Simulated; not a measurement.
## Loss of H2: C4H7N → C4H5N + H2

Species: C4H7N (butyronitrile) `CCCC#N`, singlet; C4H5N (3-butenenitrile) `C=CCC#N`, singlet; H2 (hydrogen), singlet. 

Shapes, held fixed at every level: PBE0-D4/def2-TZVP. Flexible molecules stand in one conformer, not always the lowest. Programs: an electronic-structure code. Electronic energies: no zero-point or thermal term.

```json
{"level": "r2SCAN-D4/def2-TZVPP", "kind": "meta-GGA", "ΔE (kJ/mol)": "+167.3", "less CCSD(T)/CBS estimate": "+6.2", "core time (sum over the molecules)": "33 s"}
{"level": "B3LYP-D4/def2-TZVPP", "kind": "global hybrid", "ΔE (kJ/mol)": "+155.4", "less CCSD(T)/CBS estimate": "-5.7", "core time (sum over the molecules)": "29 s"}
{"level": "wB97M-V/def2-TZVPP", "kind": "range-separated hybrid", "ΔE (kJ/mol)": "+165.6", "less CCSD(T)/CBS estimate": "+4.5", "core time (sum over the molecules)": "71 s"}
{"level": "B2PLYP/def2-TZVPP", "kind": "double hybrid", "ΔE (kJ/mol)": "+158.3", "less CCSD(T)/CBS estimate": "-2.8", "core time (sum over the molecules)": "38 s"}
{"level": "MP2/def2-TZVPP", "kind": "perturbation theory", "ΔE (kJ/mol)": "+166.0", "less CCSD(T)/CBS estimate": "+4.9", "core time (sum over the molecules)": "–"}
{"level": "CCSD(T)/def2-TZVPP", "kind": "coupled cluster or CI", "ΔE (kJ/mol)": "+161.4", "less CCSD(T)/CBS estimate": "+0.3", "core time (sum over the molecules)": "16 min"}
{"level": "CCSD/def2-TZVPP", "kind": "coupled cluster or CI", "ΔE (kJ/mol)": "+165.7", "less CCSD(T)/CBS estimate": "+4.6", "core time (sum over the molecules)": "–"}
{"level": "CCSD(T)/CBS estimate", "kind": "coupled cluster or CI", "ΔE (kJ/mol)": "+161.1", "less CCSD(T)/CBS estimate": "0.0", "core time (sum over the molecules)": "19 min"}
```

The highest level, CCSD(T)/CBS estimate, gives ΔE = +161.1 kJ/mol; the levels span +155.4 to +167.3. The column of differences is taken from that level and isn't an error. No measured value is set beside it here. The CBS estimate extrapolates MP2 from def2-TZVPP and def2-QZVPP and adds CCSD(T) − MP2 in the triple-zeta set, cores frozen; for H2 it overshoots the exact energy by about 1 mEh. Core time is wall time times threads, on shared x86 and Arm servers, and rough.

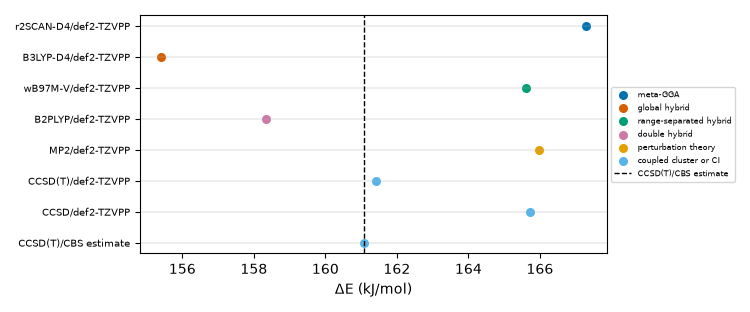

The values of the table, level by level.

Time and hardware: 18 of the runs behind this (inputs of 2 to 12 atoms) needed 0.1 s to 2.7 min of wall time each (median 5.8 s), on 1 to 4 threads of Arm Neoverse V1 or Intel Xeon 6975P-C (Granite Rapids), where recorded. Among them: B3LYP-D4/def2-TZVPP single point (3 runs), 0.1 to 6 s each on 2 to 4 threads; r2SCAN-D4/def2-TZVPP single point (3 runs), 0.2 to 7 s each on 2 to 4 threads; PBE0-D4/def2-TZVP vibrational analysis (2 runs), 0.15 s to 2.4 min each on 2 to 4 threads; CCSD(T)/def2-TZVPP single point (3 runs), 0.1 s to 2.7 min each on 2 to 4 threads. The times give a sense of scale, and aren't a controlled comparison. Some hosts were shared with other jobs. The program was a development build.
